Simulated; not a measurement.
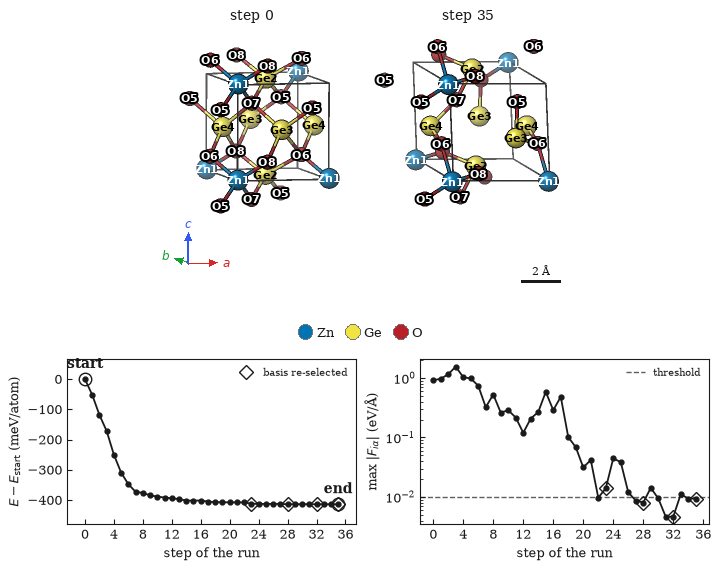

First and last geometry of a relaxation of crystalline ZnGe$_{3}$O$_{4}$ (built on the CdHg3Te4-215 type type), with the history of the run. A ball-and-stick model of the cell of the calculation, reduced to other axes, seen slightly off an axis. Lengths and directions refer to the drawn axes.

Case: shaken.

Method: DFT, PBEsol, plane waves, PAW.

Input
```yaml
crystal:
  lattice:
    - [5.0010981246, -0.0301981931, -0.0493734776]
    - [-0.0301981931, 4.9610340914, -0.0377774165]
    - [-0.0493734776, -0.0377774165, 4.951200027]
  atoms:
    - { symbol: Zn, position: [-0.0062813125, -0.0181440304, -0.0118208054] }
    - { symbol: Ge, position: [0.0004741612, 0.4960475672, 0.5200518512] }
    - { symbol: Ge, position: [0.4779963546, -0.0126281016, 0.5133154963] }
    - { symbol: Ge, position: [0.4979731077, 0.4788006184, -0.014591954] }
    - { symbol: O, position: [0.2273649421, 0.2253123869, 0.2584557795] }
    - { symbol: O, position: [0.7650699371, 0.7770371975, 0.2244417605] }
    - { symbol: O, position: [0.2227148927, 0.7655109439, 0.7642155895] }
    - { symbol: O, position: [0.7793644068, 0.2562331729, 0.759754335] }
kpoints:
  mp_grid: { grid: [4, 4, 4] }
hamiltonian:
  xc: pbesol
scf:
  occupations: { method: fermi_dirac, width: 0.05 }
relax:
  f_tol: 0.01
  cell: {}
  max_steps: 120
```

Run as
```bash
dft run input.yaml --threads 4 --pin off --max-ram 4608MiB --backend cpu --events-out ev --progress --plain --runs-dir out
```

### What do the curves and the structures tell?

It converged. The largest moves relative to the cell, 1.10 Å, are those of Ge3 and O6. O6 goes roughly along [3 −1 2]. Largest moves by element: O 1.10 Å, Ge 1.09 Å, Zn 0.15 Å. Cell: a 4.952 → 5.119 Å (+3.4 %), b 4.961 → 4.818 Å (−2.9 %), c 5.001 → 5.009 Å (+0.2 %), α 90.7° → 76.9°, β 91.1° → 92.3°, γ 90.9° → 99.2°. Volume −3.3 %. Near-neighbour distances that change, for instance: Ge3–O7 2.111 → 3.976 Å, Ge4–O5 2.307 → 3.553 Å, Ge2–O6 2.346 → 3.543 Å, Ge3–O8 2.317 → 2.965 Å. Near contacts open, among them: Ge3–O7 (2.11 → 3.98 Å). Among the angles between lasting bonds that change: Ge2–O7–Ge4 100.9° → 144.5°, Zn1–O6–Ge3 121.4° → 100.9°, Zn1–O6–Ge4 111.5° → 131.5°. The space group stays P1 (No. 1). The energy falls by 414 meV per atom in 31 accepted moves (35 points after the start). The largest force component goes from 0.92 to 0.0094 eV/Å. The pressure goes from −1.97 to −0.01 GPa. The SCF was repeated 4 times at an unchanged geometry on a basis and grid sized afresh for the cell, which shifted the energy by 4.5 meV per atom at most.

```csv
step,"E − E(0), meV/atom","largest force component, eV/Å","pressure, GPa","volume, Å³/atom",note
0,0.00,0.9181,-1.97,15.352,
1,-51.48,0.9744,-1.13,14.958,
2,-118.05,1.1579,-1.50,14.411,
3,-171.36,1.5611,-1.01,13.883,
4,-249.60,1.0309,0.15,13.703,
5,-309.03,0.9851,1.09,13.766,
6,-347.47,0.7416,0.48,13.946,
7,-372.47,0.3234,-0.46,14.089,
8,-376.34,0.5286,0.15,14.146,
9,-384.40,0.2622,-0.25,14.124,
10,-388.30,0.2874,-0.13,14.113,
11,-391.69,0.2164,-0.10,13.983,
13,-396.76,0.2081,-0.17,13.930,
14,-401.67,0.2683,0.08,14.029,
15,-401.78,0.5858,0.89,14.391,
17,-404.79,0.4837,-0.45,14.489,
18,-406.88,0.1015,0.34,14.468,
19,-407.21,0.0687,-0.06,14.480,
21,-407.61,0.0418,0.01,14.420,
22,-407.64,0.0097,0.01,14.426,
23,-412.13,0.0139,0.41,14.426,"same geometry, new basis"
24,-412.70,0.0446,0.07,14.594,
26,-412.65,0.0119,-0.04,14.685,
27,-412.68,0.0087,-0.01,14.677,
28,-413.75,0.0080,0.10,14.677,"same geometry, new basis"
30,-413.55,0.0094,-0.01,14.775,
31,-413.52,0.0046,-0.02,14.786,
32,-413.92,0.0047,0.00,14.786,"same geometry, new basis"
34,-413.76,0.0094,-0.01,14.845,
35,-413.95,0.0094,-0.01,14.845,"same geometry, new basis"
```

Cost: the PBEsol relaxation behind this (8 atoms in its input) took 3.5 min of wall time on 4 threads of Arm Neoverse V1, with a peak memory of 0.52 GiB. The host was shared, and the program was a development build.
